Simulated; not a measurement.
BNHCl: single-point calculation

System: BNHCl.
Method: MP2/def2-TZVPP, RHF.

The geometry was optimised with wB97X-V/def2-SVP.

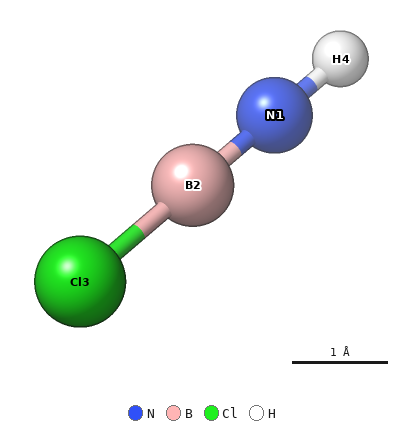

Fig. 1: The input geometry (ball-and-stick view, seen at an oblique angle; atoms are numbered from 1 in the order of the input). Bond lengths as drawn: B–Cl 1.71 Å, B–N 1.24 Å and H–N 1.00 Å.

## Input file
```yaml
crystal:
  periodic: [false, false, false]
  atoms:
    - symbol: N
      position_ang: [-0.581552, 0.373290, -0.023781]
    - symbol: B
      position_ang: [0.220423, -0.479419, 0.386019]
    - symbol: Cl
      position_ang: [1.323120, -1.652393, 0.950094]
    - symbol: H
      position_ang: [-1.227890, 1.059722, -0.353133]
basis:
  gaussian:
    orbitals: def2-TZVPP
correlation:
  method: mp2
  frozen_orbitals: {B: 1, Cl: 5, H: 0, "N": 1}
```

Run on 1 thread of Intel Xeon @ 2.50GHz (Skylake/Cascade Lake), 12 GiB of memory available, shared host.

Run as:
```bash
dft run molecule.yaml --threads 1 --pin off --max-ram 3480MiB --events-out events.jsonl --progress --plain --runs-dir runs
```

## The program's output
```
Functional definition: HF
  name "HF"
  exchange = exact_x
  correlation = 0
722 factors; integrals over basis functions are off by at most 8.7e-4 eV
mean field evaluation 1: about -14671.5865 eV, gradient 4.1e1 eV
mean field evaluation 2: about -14671.5889 eV, gradient 4.1e1 eV
mean field evaluation 4: about -14675.1182 eV, gradient 2.8e0 eV
mean field evaluation 8: about -14675.1542 eV, gradient 2.2e-4 eV
mean field -14675.15419033 eV, -539.3019693179 hartree, gradient 3.0e-6 eV, S^2 0.000000; 0 other end points of the search recorded, 0 dependent functions left out
7 core orbitals not correlated: weight in the atoms' cores, before any rotation towards them, 1.000 or more for the frozen orbitals, at most 0.000 for the correlated occupied ones
reference -14675.15419033 eV, -539.3019693179 hartree; 8, 8 occupied and 103, 103 virtual orbitals, 722 factors
second order -13.15047817 eV of doubles, -0.00000000 eV of singles
Total energy: -14688.30466850 eV, -539.7852404770 hartree
```

## Key numbers

```csv
quantity,value
outcome,converged
total energy,−539.785240 hartree
SCF energy,−539.301969 hartree
MP2 energy,−539.785240 hartree
correlation energy,−0.483271 hartree
basis functions,118
SCF solution under orbital rotations,stable
wall time,1.4 s
peak memory,0.16 GiB
```
